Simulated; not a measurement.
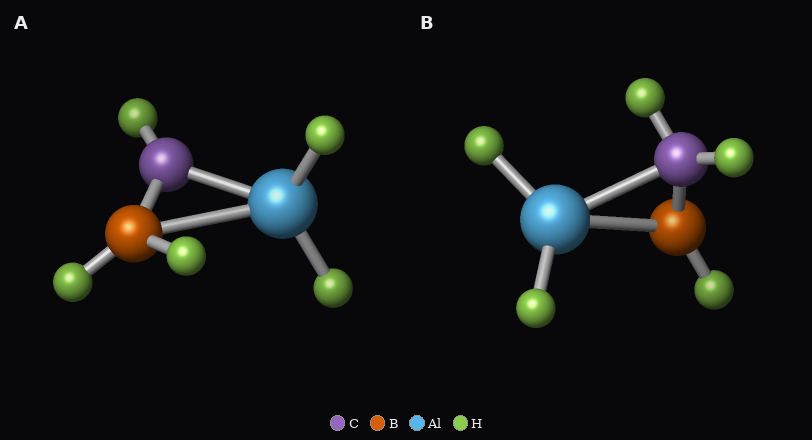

2 stationary structures of one formula. Charge 0, doublet. Geometries: PBE0-D4/def2-TZVP. Electronic energies: UHF-CCSD(T) (frozen core)/def2-TZVPP, without zero-point energy. No frequency run is at hand to confirm each as a minimum. Each is one conformer, not always the lowest.

**Which structure is the most stable?**

B is lowest (C1); A lies 5.1 kcal/mol above it (C1).

Give E(B) − E(A) in kcal/mol at these levels too: PBE-D4/def2-TZVPP; B3LYP-D4/def2-TZVPP; PBE0-D4/def2-TZVP; ωB97M-V/def2-TZVPP; PBE0-D4/def2-TZVPP; UHF-CCSD(T) (frozen core)/def2-TZVPP; r2SCAN-D4/def2-TZVPP.

```json
{"level": "PBE-D4/def2-TZVPP", "E(B) − E(A) (kcal/mol)": "−5.9"}
{"level": "B3LYP-D4/def2-TZVPP", "E(B) − E(A) (kcal/mol)": "−3.3"}
{"level": "PBE0-D4/def2-TZVP", "E(B) − E(A) (kcal/mol)": "−5.5"}
{"level": "ωB97M-V/def2-TZVPP", "E(B) − E(A) (kcal/mol)": "−2.8"}
{"level": "PBE0-D4/def2-TZVPP", "E(B) − E(A) (kcal/mol)": "−5.6"}
{"level": "UHF-CCSD(T) (frozen core)/def2-TZVPP", "E(B) − E(A) (kcal/mol)": "−5.1"}
{"level": "r2SCAN-D4/def2-TZVPP", "E(B) − E(A) (kcal/mol)": "−4.8"}
```

Timing: 14 timed runs behind this (inputs of 8 atoms) took 3 to 81 s of wall time each (median 7.5 s), on 2 threads of Arm Neoverse V1. For example: PBE-D4/def2-TZVPP (2 runs), 3 to 3.2 s each; CCSD(T)/def2-TZVPP (2 runs), 76 to 81 s each. The times give a sense of scale, and aren't a controlled comparison. The hosts were shared with other jobs. The program was a development build.
